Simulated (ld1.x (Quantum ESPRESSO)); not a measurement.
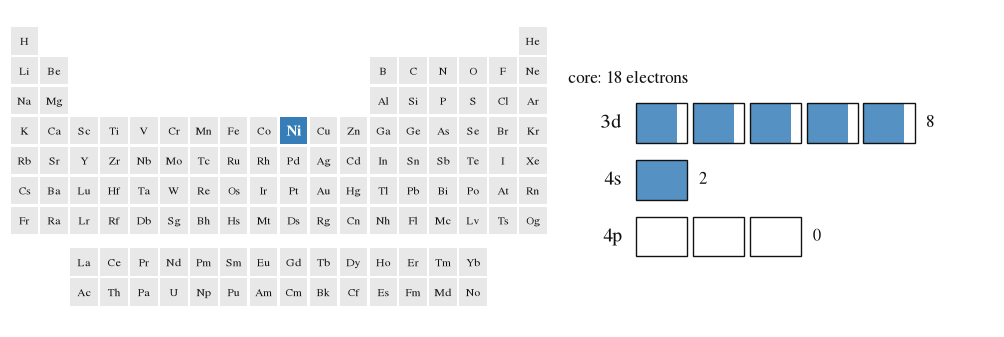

Left, the place of nickel in the periodic table; right, the valence shells of the reference configuration: a box for each of the 2l + 1 orbitals, shaded by the share of the shell that is filled, with the electron count at the right.

# Pseudopotential generation for Ni (part 1 of 2)

- system: nickel (Ni, Z = 28), core [Ar], reference valence 3d8 4s2 4p0, valence charge 10.
- method: RRKJ potential, PBE, scalar-relativistic, made with ld1.x (Quantum ESPRESSO) 7.5

**Log**
```
     Program LD1 v.7.5
     --------------------------- All-electron run ----------------------------

     Ni
     scalar relativistic calculation

     atomic number is 28.00
     dft =PBE   lsd =0 sic =0 latt =0  beta=0.20 tr2=1.0E-14
     Exchange-correlation= PBE
                           (   1   4   3   4   0   0   0)
     mesh =1195 r(mesh) =  98.77016 a.u. xmin = -7.00 dx = 0.01250
     1 Ry =  13.60569312 eV, c = 137.03599908

     n l     nl                  e(Ry)          e(Ha)          e(eV)
     1 0     1S 1( 2.00)      -603.5861      -301.7930     -8212.2067
     2 0     2S 1( 2.00)       -72.1633       -36.0817      -981.8319
     2 1     2P 1( 6.00)       -62.0831       -31.0415      -844.6830
     3 0     3S 1( 2.00)        -8.1627        -4.0813      -111.0590
     3 1     3P 1( 6.00)        -5.2469        -2.6235       -71.3877
     3 2     3D 1( 8.00)        -0.6522        -0.3261        -8.8739
     4 0     4S 1( 2.00)        -0.4147        -0.2074        -5.6426
     4 1     4P 1( 0.00)        -0.0900        -0.0450        -1.2251

     final scf error:  5.8E-15 reached in  36 iterations

     Etot =   -3041.077413 Ry,   -1520.538706 Ha,  -41375.966038 eV

     Ekin =    3083.311555 Ry,    1541.655777 Ha,   41950.590818 eV
     Encl =   -7298.922555 Ry,   -3649.461277 Ha,  -99306.900411 eV
     Eh   =    1300.991314 Ry,     650.495657 Ha,   17700.888570 eV
     Exc  =    -126.457726 Ry,     -63.228863 Ha,   -1720.545015 eV

     normalization and overlap integrals

     s(1S/1S) =  1.000000  <r> =   0.0541  <r2> =    0.0039  r(max) =   0.0353
     s(2S/2S) =  1.000000  <r> =   0.2449  <r2> =    0.0708  r(max) =   0.2055
     s(2P/2P) =  1.000000  <r> =   0.2153  <r2> =    0.0569  r(max) =   0.1641
     s(3S/3S) =  1.000000  <r> =   0.7400  <r2> =    0.6327  r(max) =   0.6410
     s(3P/3P) =  1.000000  <r> =   0.7785  <r2> =    0.7159  r(max) =   0.6491
     s(3D/3D) =  1.000000  <r> =   1.0109  <r2> =    1.3884  r(max) =   0.6331
     s(4S/4S) =  1.000000  <r> =   2.8073  <r2> =    9.2343  r(max) =   2.2374
     s(4P/4P) =  1.000000  <r> =   4.3854  <r2> =   23.4935  r(max) =   3.1750

     ------------------------ End of All-electron run ------------------------

     --------------------- Generating NC pseudopotential ---------------------

      Generating local pot.: lloc=2, matching radius rcloc =   0.7500

      Computing core charge for nlcc:

       r > 0.40 : true rho core
      Core charge pseudized with two Bessel functions
      Integrated core pseudo-charge :  12.30

      Wfc   4S  rcut= 2.504  Estimated cut-off energy=        7.31 Ry
      Using 4 Bessel functions for this wfc, rho(0) = 0.001
      This function has    0 nodes for 0 < r <    2.504

      Wfc   4P  rcut= 2.266  Estimated cut-off energy=       33.19 Ry
      This function has    0 nodes for 0 < r <    2.266

     ------------------- End of pseudopotential generation -------------------

     --------------------------- All-electron run ----------------------------

     Ni
     scalar relativistic calculation

     atomic number is 28.00
     dft =PBE   lsd =0 sic =0 latt =0  beta=0.20 tr2=1.0E-14
     Exchange-correlation= PBE
                           (   1   4   3   4   0   0   0)
     mesh =1195 r(mesh) =  98.77016 a.u. xmin = -7.00 dx = 0.01250
     1 Ry =  13.60569312 eV, c = 137.03599908

     n l     nl                  e(Ry)          e(Ha)          e(eV)
     1 0     1S 1( 2.00)      -603.5861      -301.7930     -8212.2067
     2 0     2S 1( 2.00)       -72.1633       -36.0817      -981.8319
     2 1     2P 1( 6.00)       -62.0831       -31.0415      -844.6830
     3 0     3S 1( 2.00)        -8.1627        -4.0813      -111.0590
     3 1     3P 1( 6.00)        -5.2469        -2.6235       -71.3877
     3 2     3D 1( 8.00)        -0.6522        -0.3261        -8.8739
     4 0     4S 1( 2.00)        -0.4147        -0.2074        -5.6426
     4 1     4P 1( 0.00)        -0.0900        -0.0450        -1.2251

     final scf error:  5.8E-15 reached in  36 iterations

     Etot =   -3041.077413 Ry,   -1520.538706 Ha,  -41375.966038 eV

     Ekin =    3083.311555 Ry,    1541.655777 Ha,   41950.590818 eV
     Encl =   -7298.922555 Ry,   -3649.461277 Ha,  -99306.900411 eV
     Eh   =    1300.991314 Ry,     650.495657 Ha,   17700.888570 eV
     Exc  =    -126.457726 Ry,     -63.228863 Ha,   -1720.545015 eV

     normalization and overlap integrals

     s(1S/1S) =  1.000000  <r> =   0.0541  <r2> =    0.0039  r(max) =   0.0353
     s(2S/2S) =  1.000000  <r> =   0.2449  <r2> =    0.0708  r(max) =   0.2055
     s(2P/2P) =  1.000000  <r> =   0.2153  <r2> =    0.0569  r(max) =   0.1641
     s(3S/3S) =  1.000000  <r> =   0.7400  <r2> =    0.6327  r(max) =   0.6410
     s(3P/3P) =  1.000000  <r> =   0.7785  <r2> =    0.7159  r(max) =   0.6491
     s(3D/3D) =  1.000000  <r> =   1.0109  <r2> =    1.3884  r(max) =   0.6331
     s(4S/4S) =  1.000000  <r> =   2.8073  <r2> =    9.2343  r(max) =   2.2374
     s(4P/4P) =  1.000000  <r> =   4.3854  <r2> =   23.4935  r(max) =   3.1750

     ------------------------ End of All-electron run ------------------------

     Computing logarithmic derivative in   2.71574
     Computing logarithmic derivative in   2.71574
     Computing the partial wave expansion
     R is outside the sphere for l=    0 j= 0.00
     R is outside the sphere for l=    1 j= 0.00
       no projector for channel:   2

     ---------------------- Testing the pseudopotential ----------------------

     Ni
     scalar relativistic calculation

     atomic number is 28.00   valence charge is 10.00
     dft =PBE   lsd =0 sic =0 latt =0  beta=0.20 tr2=1.0E-14
     mesh =1195 r(mesh) =  98.77016 xmin = -7.00 dx = 0.01250

     n l     nl             e AE (Ry)        e PS (Ry)    De AE-PS (Ry)
     3 2     3D   1( 8.00)       -0.65222       -0.65212       -0.00010
     1 0     4S   1( 2.00)       -0.41473       -0.41473        0.00000
     2 1     4P   1( 0.00)       -0.09004       -0.09004       -0.00000

     eps = 8.9E-15  iter = 16

     Etot =   -3041.077413 Ry,   -1520.538706 Ha,  -41375.966038 eV
     Etotps =  -113.110514 Ry,     -56.555257 Ha,   -1538.946949 eV

     Ekin =     137.027452 Ry,      68.513726 Ha,    1864.353468 eV
     Encl =    -270.765191 Ry,    -135.382595 Ha,   -3683.948097 eV
     Ehrt =      74.045142 Ry,      37.022571 Ha,    1007.435485 eV
     Ecxc =     -54.283055 Ry,     -27.141527 Ha,    -738.558582 eV
     (Ecc =     -34.833786 Ry,     -17.416893 Ha,    -473.937796 eV)
     Epseu=       0.865136 Ry,       0.432568 Ha,      11.770777 eV

     ---------------------- End of pseudopotential test ----------------------
```

**Output of the test run (extracts)**
```
     ---------------------- Testing the pseudopotential ----------------------

     Ni
     scalar relativistic calculation

     atomic number is 28.00   valence charge is 10.00
     dft =PBE   lsd =0 sic =0 latt =0  beta=0.20 tr2=1.0E-14
     mesh =1195 r(mesh) =  98.77016 xmin = -7.00 dx = 0.01250

     n l     nl             e AE (Ry)        e PS (Ry)    De AE-PS (Ry)
     3 2     3D   1( 8.00)       -0.65222       -0.65212       -0.00010
     1 0     4S   1( 2.00)       -0.41473       -0.41473        0.00000
     2 1     4P   1( 0.00)       -0.09004       -0.09004       -0.00000

     eps = 4.5E-15  iter = 16

     Etot =   -3041.077413 Ry,   -1520.538706 Ha,  -41375.966038 eV
     Etotps =  -113.110514 Ry,     -56.555257 Ha,   -1538.946948 eV

     Ekin =     137.027453 Ry,      68.513726 Ha,    1864.353471 eV
     Encl =    -270.765191 Ry,    -135.382596 Ha,   -3683.948102 eV
     Ehrt =      74.045143 Ry,      37.022571 Ha,    1007.435489 eV
     Ecxc =     -54.283055 Ry,     -27.141527 Ha,    -738.558583 eV
     (Ecc =     -34.833786 Ry,     -17.416893 Ha,    -473.937796 eV)
     Epseu=       0.865136 Ry,       0.432568 Ha,      11.770778 eV

     ---------------------- End of pseudopotential test ----------------------

     ---------------------- Testing the pseudopotential ----------------------

     Ni
     scalar relativistic calculation

     atomic number is 28.00   valence charge is 10.00
     dft =PBE   lsd =0 sic =0 latt =0  beta=0.20 tr2=1.0E-14
     mesh =1195 r(mesh) =  98.77016 xmin = -7.00 dx = 0.01250

     n l     nl             e AE (Ry)        e PS (Ry)    De AE-PS (Ry)
     3 2     3D   1( 8.00)       -1.31740       -2.07438        0.75698  !
     1 0     4S   1( 1.00)       -0.96899       -0.96899        0.00000
     2 1     4P   1( 0.00)       -0.55731       -0.55731        0.00000

     eps = 5.2E-15  iter = 18

     Etot =   -3040.392221 Ry,   -1520.196111 Ha,  -41366.643535 eV
     Etotps =  -112.114944 Ry,     -56.057472 Ha,   -1525.401522 eV
     dEtot_ae =       0.685191 Ry
     dEtot_ps =       0.995570 Ry,   Delta E=      -0.310379 Ry

     Ekin =     138.050935 Ry,      69.025467 Ha,    1878.278654 eV
     Encl =    -257.901260 Ry,    -128.950630 Ha,   -3508.925394 eV
     Ehrt =      61.279420 Ry,      30.639710 Ha,     833.748979 eV
     Ecxc =     -53.544039 Ry,     -26.772019 Ha,    -728.503761 eV
     (Ecc =     -34.833786 Ry,     -17.416893 Ha,    -473.937796 eV)

     ---------------------- End of pseudopotential test ----------------------

     ---------------------- Testing the pseudopotential ----------------------

     Ni
     scalar relativistic calculation

     atomic number is 28.00   valence charge is 10.00
     dft =PBE   lsd =0 sic =0 latt =0  beta=0.20 tr2=1.0E-14
     mesh =1195 r(mesh) =  98.77016 xmin = -7.00 dx = 0.01250

     n l     nl             e AE (Ry)        e PS (Ry)    De AE-PS (Ry)
     3 2     3D   1( 8.00)       -2.08483       -2.07438       -0.01045  !
     1 0     4S   1( 0.00)       -1.59120       -1.59120        0.00000
     2 1     4P   1( 0.00)       -1.10409       -1.10409        0.00000

     eps = 5.6E-15  iter = 13

     Etot =   -3039.116953 Ry,   -1519.558476 Ha,  -41349.292622 eV
     Etotps =  -111.145956 Ry,     -55.572978 Ha,   -1512.217769 eV
     dEtot_ae =       1.960460 Ry
     dEtot_ps =       1.964558 Ry,   Delta E=      -0.004098 Ry

     Ekin =     139.019924 Ry,      69.509962 Ha,    1891.462425 eV
     Encl =    -257.901261 Ry,    -128.950631 Ha,   -3508.925415 eV
     Ehrt =      61.279420 Ry,      30.639710 Ha,     833.748983 eV
     Ecxc =     -53.544039 Ry,     -26.772019 Ha,    -728.503762 eV
     (Ecc =     -34.833786 Ry,     -17.416893 Ha,    -473.937796 eV)

     ---------------------- End of pseudopotential test ----------------------

     ---------------------- Testing the pseudopotential ----------------------

     Ni
     scalar relativistic calculation

     atomic number is 28.00   valence charge is 10.00
     dft =PBE   lsd =0 sic =0 latt =0  beta=0.20 tr2=1.0E-14
     mesh =1195 r(mesh) =  98.77016 xmin = -7.00 dx = 0.01250

     n l     nl             e AE (Ry)        e PS (Ry)    De AE-PS (Ry)
     3 2     3D   1( 7.00)       -3.45909       -3.48088        0.02180  !
     1 0     4S   1( 0.00)       -2.46040       -2.46040        0.00000
     2 1     4P   1( 0.00)       -1.87049       -1.87049        0.00000

     eps = 2.0E-15  iter = 22

     Etot =   -3036.363194 Ry,   -1518.181597 Ha,  -41311.825830 eV
     Etotps =  -108.389551 Ry,     -54.194775 Ha,   -1474.714963 eV
     dEtot_ae =       4.714218 Ry
     dEtot_ps =       4.720964 Ry,   Delta E=      -0.006745 Ry

     Ekin =     133.410391 Ry,      66.705196 Ha,    1815.140840 eV
     Encl =    -240.190389 Ry,    -120.095195 Ha,   -3267.956729 eV
     Ehrt =      50.517466 Ry,      25.258733 Ha,     687.325135 eV
     Ecxc =     -52.127018 Ry,     -26.063509 Ha,    -709.224209 eV
     (Ecc =     -34.833786 Ry,     -17.416893 Ha,    -473.937796 eV)

     ---------------------- End of pseudopotential test ----------------------

     ---------------------- Testing the pseudopotential ----------------------

     Ni
     scalar relativistic calculation

     atomic number is 28.00   valence charge is 10.00
     dft =PBE   lsd =0 sic =0 latt =0  beta=0.20 tr2=1.0E-14
     mesh =1195 r(mesh) =  98.77016 xmin = -7.00 dx = 0.01250

     n l     nl             e AE (Ry)        e PS (Ry)    De AE-PS (Ry)
     3 2     3D   1( 8.50)       -0.48391       -0.47847       -0.00544  !
     1 0     4S   1( 1.50)       -0.37029       -0.37340        0.00311
     2 1     4P   1( 0.00)       -0.07149       -0.07262        0.00113

     eps = 9.9E-15  iter = 14

     Etot =   -3041.164337 Ry,   -1520.582168 Ha,  -41377.148706 eV
     Etotps =  -113.195129 Ry,     -56.597564 Ha,   -1540.098184 eV
     dEtot_ae =      -0.086924 Ry
     dEtot_ps =      -0.084614 Ry,   Delta E=      -0.002310 Ry

     Ekin =     139.114077 Ry,      69.557039 Ha,    1892.743443 eV
     Encl =    -273.826414 Ry,    -136.913207 Ha,   -3725.598159 eV
     Ehrt =      75.580410 Ry,      37.790205 Ha,    1028.323864 eV
     Ecxc =     -54.575894 Ry,     -27.287947 Ha,    -742.542871 eV
     (Ecc =     -34.833786 Ry,     -17.416893 Ha,    -473.937796 eV)
     Epseu=       0.512693 Ry,       0.256346 Ha,       6.975538 eV

     ---------------------- End of pseudopotential test ----------------------

     ---------------------- Testing the pseudopotential ----------------------

     Ni
     scalar relativistic calculation

     atomic number is 28.00   valence charge is 10.00
     dft =PBE   lsd =0 sic =0 latt =0  beta=0.20 tr2=1.0E-14
     mesh =1195 r(mesh) =  98.77016 xmin = -7.00 dx = 0.01250

     n l     nl             e AE (Ry)        e PS (Ry)    De AE-PS (Ry)
     3 2     3D   1( 9.00)       -0.34135       -0.33460       -0.00675  !
     1 0     4S   1( 1.00)       -0.33017       -0.33664        0.00647  !
     2 1     4P   1( 0.00)       -0.05529       -0.05746        0.00217

     eps = 8.1E-15  iter = 15

     Etot =   -3041.194656 Ry,   -1520.597328 Ha,  -41377.561212 eV
     Etotps =  -113.219813 Ry,     -56.609906 Ha,   -1540.434029 eV
     dEtot_ae =      -0.117243 Ry
     dEtot_ps =      -0.109298 Ry,   Delta E=      -0.007945 Ry

     Ekin =     140.657418 Ry,      70.328709 Ha,    1913.741671 eV
     Encl =    -276.258029 Ry,    -138.129014 Ha,   -3758.681961 eV
     Ehrt =      76.913521 Ry,      38.456761 Ha,    1046.461770 eV
     Ecxc =     -54.817781 Ry,     -27.408890 Ha,    -745.833906 eV
     (Ecc =     -34.833786 Ry,     -17.416893 Ha,    -473.937796 eV)
     Epseu=       0.285057 Ry,       0.142528 Ha,       3.878397 eV

     ---------------------- End of pseudopotential test ----------------------
```

(Continued in part 2.) Outcome of the run: generated, with a ghost state.

Cost: the calculation behind this took 1.3 s (wall time) on one thread (processor not recorded).
